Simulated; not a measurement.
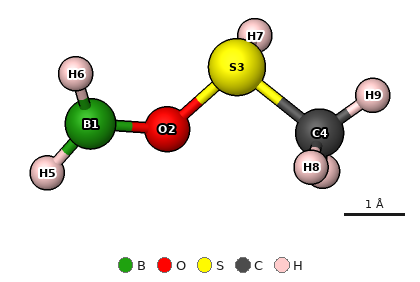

Figure 1. The structure as given in the input (ball-and-stick view, seen at a tilt; atoms are numbered from 1 in the order of the input). Bond lengths as drawn: B–H 1.20 Å, B–O 1.40 Å, C–H 1.10 Å, C–S 1.79 Å, H–S 1.37 Å and O–S 1.65 Å.

**Run report: CH6BOS (charge +1), nudged elastic band**

System: CH6BOS, charge +1.
Method: RKS r2SCAN-D4/def2-SVP.

It belongs to a series of runs on one base structure; here: band between the two ends. Figures and captions count atoms from 1; the log counts them from 0 in places.

**What the program printed**
```
Engine: dft, aarch64-unknown-linux-gnu
Functional definition: r2SCAN
  parameter k0 = 0.174
  parameter k1 = 0.065
  parameter a1 = 4.9479
  exchange = r2scan_x(k0 = k0, k1 = k1, a1 = a1)
  correlation = r2scan_c
1008 factors; their error is unknown
mean field evaluation 1: about -14662.7906 eV, gradient 8.0e1 eV
mean field evaluation 2: about -14602.5227 eV, gradient 1.7e2 eV
mean field evaluation 4: about -14675.2883 eV, gradient 1.9e1 eV
mean field evaluation 8: about -14676.0830 eV, gradient 2.3e-1 eV
mean field evaluation 16: about -14676.0413 eV, gradient 4.3e-5 eV
mean field -14676.04128114 eV, -539.3345693036 hartree, gradient 4.3e-5 eV, S^2 0.000000; 0 other end points of the search recorded, 0 dependent functions left out
the calculation of the forces begins
reference -14676.04129124 eV, -539.3345696751 hartree; 20, 20 occupied and 70, 70 virtual orbitals, 1008 factors
1008 factors; their error is unknown
mean field evaluation 32: about -14676.0413 eV, gradient 2.4e-4 eV
mean field -14676.04131360 eV, -539.3345704967 hartree, gradient 4.4e-5 eV, S^2 0.000000; 0 other end points of the search recorded, 0 dependent functions left out
[... from here on the field's lines of each further geometry are left out, up to the last ...]
NEB iter   1: max|band force component| = 1.863e0 eV/Å  barrier→ = 0.6555 eV  barrier← = 0.6555 eV  Δτ_max = 0.1867 Å  (244 SCF iters)
NEB iter   2: max|band force component| = 9.770e-1 eV/Å  barrier→ = 0.5917 eV  barrier← = 0.5918 eV  Δτ_max = 0.1997 Å  (206 SCF iters)
NEB iter   3: max|band force component| = 7.974e-1 eV/Å  barrier→ = 0.5621 eV  barrier← = 0.5621 eV  Δτ_max = 0.1257 Å  (222 SCF iters)
NEB iter   4: max|band force component| = 8.710e-1 eV/Å  barrier→ = 0.5092 eV  barrier← = 0.5092 eV  Δτ_max = 0.0553 Å  (206 SCF iters)
NEB iter   5: max|band force component| = 4.318e-1 eV/Å  barrier→ = 0.5107 eV  barrier← = 0.5107 eV  CI = image 4  Δτ_max = 0.0637 Å  (204 SCF iters)
NEB iter   6: max|band force component| = 2.904e-1 eV/Å  barrier→ = 0.5319 eV  barrier← = 0.5319 eV  CI = image 4  Δτ_max = 0.0631 Å  (203 SCF iters)
NEB iter   7: max|band force component| = 3.443e-1 eV/Å  barrier→ = 0.5396 eV  barrier← = 0.5396 eV  CI = image 4  Δτ_max = 0.0631 Å  (201 SCF iters)
NEB iter   8: max|band force component| = 2.316e-1 eV/Å  barrier→ = 0.5363 eV  barrier← = 0.5363 eV  CI = image 4  Δτ_max = 0.0215 Å  (206 SCF iters)
NEB iter   9: max|band force component| = 8.174e-2 eV/Å  barrier→ = 0.5335 eV  barrier← = 0.5335 eV  CI = image 4  Δτ_max = 0.0638 Å  (201 SCF iters)
NEB iter  10: max|band force component| = 3.821e-1 eV/Å  barrier→ = 0.5328 eV  barrier← = 0.5328 eV  CI = image 4  Δτ_max = 0.0315 Å  (204 SCF iters)
NEB iter  11: max|band force component| = 1.284e-1 eV/Å  barrier→ = 0.5307 eV  barrier← = 0.5307 eV  CI = image 4  Δτ_max = 0.0258 Å  (207 SCF iters)
the calculation of the forces begins
reference -14676.03272944 eV, -539.3342550347 hartree; 20, 20 occupied and 70, 70 virtual orbitals, 1008 factors
1008 factors; their error is unknown
mean field evaluation 832: about -14675.5111 eV, gradient 4.6e-4 eV
mean field -14675.51111591 eV, -539.3150860910 hartree, gradient 2.0e-5 eV, S^2 0.000000; 1 other end points of the search recorded, 0 dependent functions left out
the calculation of the forces begins
reference -14675.51112606 eV, -539.3150864639 hartree; 20, 20 occupied and 70, 70 virtual orbitals, 1008 factors
NEB iter  12: max|band force component| = 4.003e-2 eV/Å  barrier→ = 0.5304 eV  barrier← = 0.5304 eV  CI = image 4  Δτ_max = 0.0000 Å  (403 SCF iters)
```

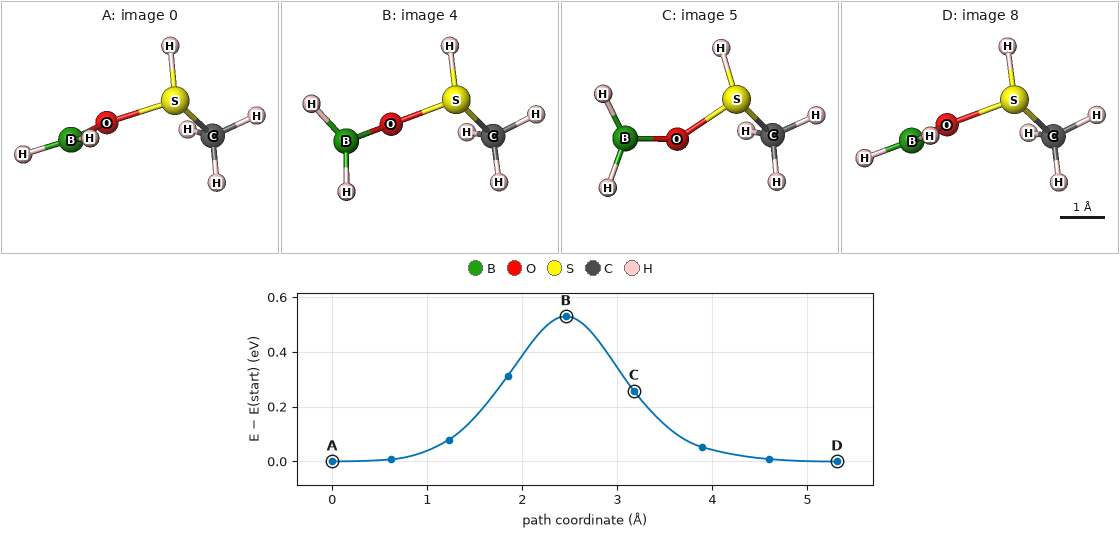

Figure 2. Images of the last band (counted from 0; ball-and-stick, seen at a tilt) above the energy along the path; the line is a cubic interpolation that uses the forces. The highest image is number 4, 0.530 eV above the start and 0.530 eV above the end (the climbing image); start and end have the same energy. The path is 5.31 Å long. The band converged in 12 iterations.

```
Total energy: -14675.54662549 eV, -539.3163910438 hartree
Atom 0 at    -1.128803     1.911925     0.426806 Å, force     0.003403     0.012259     0.003070 eV/Å
Atom 1 at    -0.375747     0.824977    -0.122845 Å, force     0.012205    -0.005491     0.005206 eV/Å
Atom 2 at     0.892920    -0.015086     0.316159 Å, force    -0.008202     0.009786    -0.002958 eV/Å
Atom 3 at     0.472474    -1.670067    -0.219828 Å, force     0.000337     0.000584    -0.001838 eV/Å
Atom 4 at    -0.799386     3.006288     0.068812 Å, force    -0.000073     0.002008     0.002838 eV/Å
Atom 5 at    -2.039458     1.614840     1.145743 Å, force    -0.004211    -0.012615    -0.006631 eV/Å
Atom 6 at     1.760328     0.286946    -0.705028 Å, force    -0.002589    -0.005621    -0.003581 eV/Å
Atom 7 at    -0.291227    -2.049265     0.473605 Å, force     0.000469     0.001984     0.002560 eV/Å
Atom 8 at     1.396026    -2.265592    -0.125691 Å, force     0.000151    -0.000811     0.000728 eV/Å
Atom 9 at     0.112862    -1.644976    -1.257730 Å, force    -0.001491    -0.002084     0.000606 eV/Å
Dipole moment:     0.389951    -0.346600    -0.091493 e Å
this run last wrote the band of iteration 12 to [file]
```

**The last band as extended XYZ (Å, eV, eV/Å)**
```
10
Properties=species:S:1:pos:R:3:forces:R:3 image=0 energy=-14676.07703
B    -0.9317    1.9128    0.5061    0.0017   0.0018  -0.0048
O    -0.2372    0.9549   -0.2421    0.0030  -0.0030   0.0059
S     0.7027   -0.1722    0.5187   -0.0123  -0.0025   0.0010
C     0.3010   -1.6355   -0.4306    0.0116   0.0053   0.0015
H    -1.5664    2.6512   -0.1893   -0.0029  -0.0023   0.0032
H    -0.8386    1.9116    1.7021    0.0014   0.0005  -0.0014
H     1.8849    0.1359   -0.0947    0.0028  -0.0007  -0.0042
H    -0.6935   -1.9672   -0.1004   -0.0013   0.0037  -0.0005
H     1.0555   -2.3952   -0.1671   -0.0042  -0.0006  -0.0011
H     0.3232   -1.3964   -1.5030    0.0003  -0.0021   0.0003
10
Properties=species:S:1:pos:R:3:forces:R:3 image=1 energy=-14676.06960
B    -0.9702    1.8420    0.4514   -0.0082   0.0023   0.0115
O    -0.0551    1.0783   -0.2816    0.0123  -0.0064  -0.0253
S     0.8350   -0.0909    0.4729   -0.0077  -0.0090   0.0210
C     0.2848   -1.5855   -0.3471    0.0154   0.0013  -0.0147
H    -1.5092    2.6729   -0.2197   -0.0116  -0.0204  -0.0070
H    -1.1336    1.6068    1.6165    0.0144   0.0124   0.0145
H     1.9790    0.1081   -0.2448    0.0071   0.0052   0.0021
H    -0.6779   -1.8683    0.1013   -0.0105   0.0117  -0.0054
H     1.0410   -2.3562   -0.1200   -0.0113   0.0035   0.0023
H     0.2063   -1.4072   -1.4289    0.0001  -0.0007   0.0010
10
Properties=species:S:1:pos:R:3:forces:R:3 image=2 energy=-14675.99696
B    -1.0118    1.8489    0.4197    0.0272  -0.0122   0.0013
O    -0.0159    1.1423   -0.2679    0.0497   0.0187  -0.0294
S     0.8726   -0.0604    0.4273   -0.0010   0.0151   0.0227
C     0.3053   -1.6061   -0.2853   -0.0218   0.0167  -0.0084
H    -1.3112    2.8526   -0.1586   -0.1295  -0.0661  -0.0656
H    -1.4558    1.4405    1.4568    0.1145  -0.0350   0.0479
H     1.9459    0.1242   -0.3930    0.0402  -0.0184   0.0570
H    -0.5477   -1.9622    0.3081   -0.0420   0.0389  -0.0235
H     1.1573   -2.2978   -0.1574   -0.0410   0.0004   0.0071
H     0.0611   -1.4818   -1.3498    0.0036   0.0421  -0.0091
10
Properties=species:S:1:pos:R:3:forces:R:3 image=3 energy=-14675.76531
B    -1.0741    1.8956    0.4315    0.0086  -0.0040  -0.0108
O    -0.1426    1.0646   -0.2298    0.2216   0.1656  -0.0892
S     0.8711   -0.0534    0.3665   -0.0433   0.0212   0.0397
C     0.3791   -1.6616   -0.2502   -0.0469   0.0003  -0.0096
H    -1.0491    2.9971   -0.0358   -0.2592  -0.0131  -0.1172
H    -1.7734    1.5004    1.3207    0.1919  -0.1355   0.1142
H     1.8385    0.1916   -0.5653    0.0657  -0.0677   0.1048
H    -0.4030   -2.0544    0.4124   -0.0621  -0.0001  -0.0223
H     1.2922   -2.2773   -0.1499   -0.0563   0.0104   0.0050
H     0.0612   -1.6025   -1.3001   -0.0199   0.0228  -0.0146
10
Properties=species:S:1:pos:R:3:forces:R:3 image=4 energy=-14675.54661
B    -1.1288    1.9119    0.4268    0.0034   0.0123   0.0031
O    -0.3757    0.8250   -0.1228    0.0122  -0.0055   0.0052
S     0.8929   -0.0151    0.3162   -0.0082   0.0098  -0.0030
C     0.4725   -1.6701   -0.2198    0.0003   0.0006  -0.0018
H    -0.7994    3.0063    0.0688   -0.0001   0.0020   0.0028
H    -2.0395    1.6148    1.1457   -0.0042  -0.0126  -0.0066
H     1.7603    0.2869   -0.7050   -0.0026  -0.0056  -0.0036
H    -0.2912   -2.0493    0.4736    0.0005   0.0020   0.0026
H     1.3960   -2.2656   -0.1257    0.0002  -0.0008   0.0007
H     0.1129   -1.6450   -1.2577   -0.0015  -0.0021   0.0006
10
Properties=species:S:1:pos:R:3:forces:R:3 image=5 energy=-14675.81885
B    -1.1482    1.8764    0.3913    0.0176  -0.0065  -0.0033
O    -0.5758    0.6077    0.1968   -0.1289  -0.1453   0.2229
S     0.9293    0.0185    0.3098    0.0311   0.0141  -0.0077
C     0.5631   -1.6593   -0.2012    0.0394  -0.0041   0.0010
H    -0.5721    2.8906    0.1189    0.2007  -0.0672   0.0829
H    -2.2557    1.7562    0.8286   -0.1172   0.1130  -0.1888
H     1.5772    0.4419   -0.8258   -0.1339   0.0856  -0.1051
H    -0.1849   -2.0292    0.5164    0.0538   0.0154   0.0170
H     1.4940   -2.2394   -0.1071    0.0352  -0.0024  -0.0250
H     0.1729   -1.6635   -1.2276    0.0021  -0.0026   0.0061
10
Properties=species:S:1:pos:R:3:forces:R:3 image=6 energy=-14676.02388
B    -1.1702    1.8366    0.3500    0.0021   0.0042   0.0032
O    -0.7377    0.5157    0.2207   -0.0086  -0.0238   0.0079
S     0.8507    0.0687    0.2945   -0.0243   0.0039  -0.0126
C     0.6461   -1.6544   -0.1425    0.0025   0.0008   0.0168
H    -0.3784    2.7386    0.3530    0.0464  -0.0252   0.0526
H    -2.3620    1.9035    0.4293   -0.0125   0.0313  -0.0600
H     1.3203    0.5335   -0.9069   -0.0417   0.0149  -0.0163
H     0.0046   -2.0813    0.6427    0.0289  -0.0126   0.0136
H     1.6428   -2.1216   -0.1063    0.0180   0.0153  -0.0143
H     0.1838   -1.7394   -1.1347   -0.0108  -0.0089   0.0092
10
Properties=species:S:1:pos:R:3:forces:R:3 image=7 energy=-14676.06834
B    -1.2249    1.8149    0.3365    0.0010   0.0030  -0.0068
O    -0.7693    0.5512   -0.0514   -0.0020   0.0018  -0.0088
S     0.8182    0.1385    0.1619   -0.0007   0.0030  -0.0069
C     0.6910   -1.6311   -0.0571   -0.0006  -0.0013   0.0027
H    -0.4460    2.6158    0.7754   -0.0010  -0.0064   0.0247
H    -2.4001    1.9474    0.1565    0.0006   0.0029  -0.0076
H     1.2952    0.4549   -1.0817   -0.0006  -0.0039  -0.0069
H     0.1716   -2.0187    0.8310    0.0056   0.0015   0.0062
H     1.7216   -2.0208   -0.0880    0.0014   0.0030  -0.0016
H     0.1428   -1.8521   -0.9831   -0.0036  -0.0037   0.0050
10
Properties=species:S:1:pos:R:3:forces:R:3 image=8 energy=-14676.07706
B    -0.9345    1.9110    0.5073   -0.0042   0.0087   0.0051
O    -0.2436    0.9524   -0.2424   -0.0027  -0.0115  -0.0037
S     0.7066   -0.1681    0.5149   -0.0076  -0.0058  -0.0047
C     0.3042   -1.6356   -0.4279    0.0149   0.0043   0.0003
H    -0.8275    1.9178    1.7022   -0.0014   0.0016  -0.0031
H    -1.5816    2.6412   -0.1854   -0.0004   0.0004   0.0038
H     1.8816    0.1436   -0.1099    0.0121  -0.0030   0.0015
H    -0.6902   -1.9659   -0.0960   -0.0043   0.0048   0.0009
H     1.0582   -2.3948   -0.1616   -0.0007   0.0018   0.0025
H     0.3268   -1.4015   -1.5012   -0.0056  -0.0014  -0.0026
```

The run was set up as follows.

**The input**
```yaml
crystal:
  periodic: [false, false, false]
  atoms:
    - { symbol: B, position_ang: [-0.931683, 1.912797, 0.50615] }
    - { symbol: O, position_ang: [-0.237227, 0.954857, -0.242067] }
    - { symbol: S, position_ang: [0.70271, -0.17217, 0.518724] }
    - { symbol: C, position_ang: [0.300973, -1.635461, -0.430582] }
    - { symbol: H, position_ang: [-1.566359, 2.6512, -0.189254] }
    - { symbol: H, position_ang: [-0.838554, 1.911641, 1.702092] }
    - { symbol: H, position_ang: [1.884924, 0.135934, -0.094659] }
    - { symbol: H, position_ang: [-0.693547, -1.967189, -0.100397] }
    - { symbol: H, position_ang: [1.055529, -2.39517, -0.16705] }
    - { symbol: H, position_ang: [0.323223, -1.396449, -1.502955] }
total_charge: 1
basis:
  gaussian: { orbitals: def2-SVP }
hamiltonian:
  xc: r2scan
  dispersion: d4
neb:
  order_check: false
  images: 7
  f_tol: 0.05
  max_iterations: 60
  initial_path: idpp
  final_atoms:
    - { symbol: B, position_ang: [-0.93198795, 1.91221811, 0.50758031] }
    - { symbol: O, position_ang: [-0.24124559, 0.95313832, -0.24174121] }
    - { symbol: S, position_ang: [0.705239, -0.17008233, 0.51619771] }
    - { symbol: C, position_ang: [0.30196039, -1.6356764, -0.42913476] }
    - { symbol: H, position_ang: [-0.8274091, 1.91736653, 1.70266161] }
    - { symbol: H, position_ang: [-1.57621437, 2.64438793, -0.18563263] }
    - { symbol: H, position_ang: [1.8821255, 0.14012092, -0.10581755] }
    - { symbol: H, position_ang: [-0.69374131, -1.96447965, -0.09979838] }
    - { symbol: H, position_ang: [1.05398511, -2.39665998, -0.16219283] }
    - { symbol: H, position_ang: [0.32727731, -1.40034346, -1.50212027] }
```

Launched with:
```bash
dft run input.yaml --threads 2 --pin off --max-ram 3072MiB --backend cpu --events-out ev --progress --plain --runs-dir out
```

**Summary**

```tsv
quantity	value
outcome	converged
highest image above the start	0.530 eV
highest image above the end	0.530 eV
hardware	2 threads of Arm Neoverse V1, 24 GiB of memory available, shared host
wall time	3.8 min (CPU time 7.4 min)
peak memory	0.14 GiB
```

**Notes**

Whether the highest image is a saddle point, and of what order, was not checked.
